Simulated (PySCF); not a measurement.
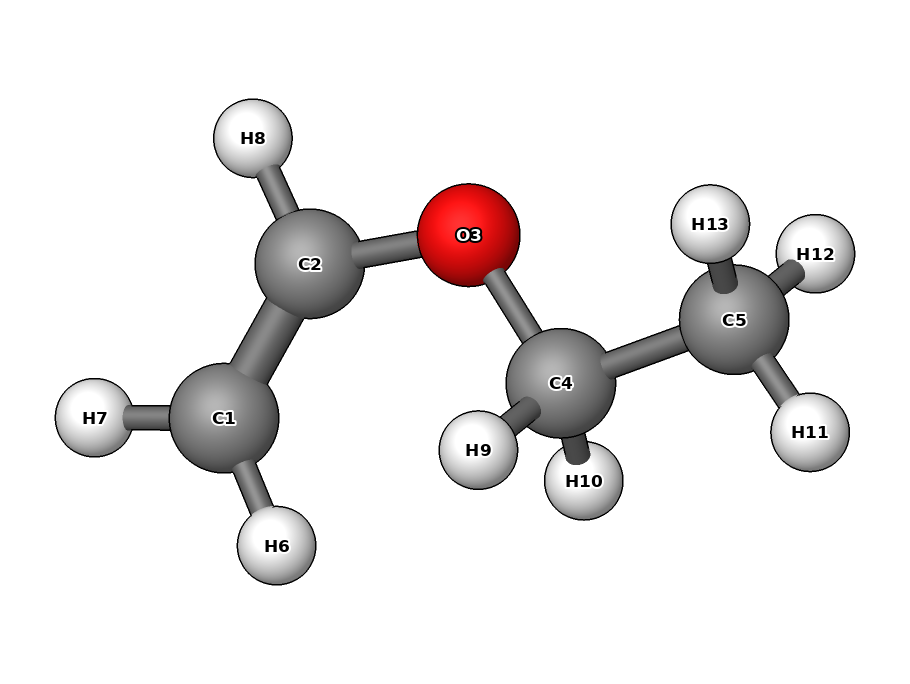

The thickness of each stick grows with its Mayer bond order. The computed structure is the end point of a PBE0-D3(BJ)/def2-SVP optimisation. No frequency run is at hand to confirm it as a minimum. Level of theory: PBE0/pcSseg-1 (PySCF 2.14.0).

Which bond has the highest Mayer bond order?

C1–C2, 1.87, at a length of 1.339 Å.

List the Mayer bond orders of C1–C2, C1–H6, C1–H7, C2–O3, C2–H8, O3–C4, C4–C5, C4–H9, C5–H11, C5–H12 (one bond of each equivalent set).

```tsv
bond	Mayer order	length (Å)
C1–C2	1.87	1.339
C1–H6	0.95	1.091
C1–H7	0.95	1.090
C2–O3	1.08	1.340
C2–H8	0.97	1.095
O3–C4	0.88	1.409
C4–C5	1.07	1.508
C4–H9	0.94	1.107
C5–H11	0.96	1.100
C5–H12	0.96	1.100
```

Cost: the PBE0/pcSseg-1 NMR shielding run behind this (13 atoms in its input) needed 7.2 s of wall time on one thread (processor not recorded).
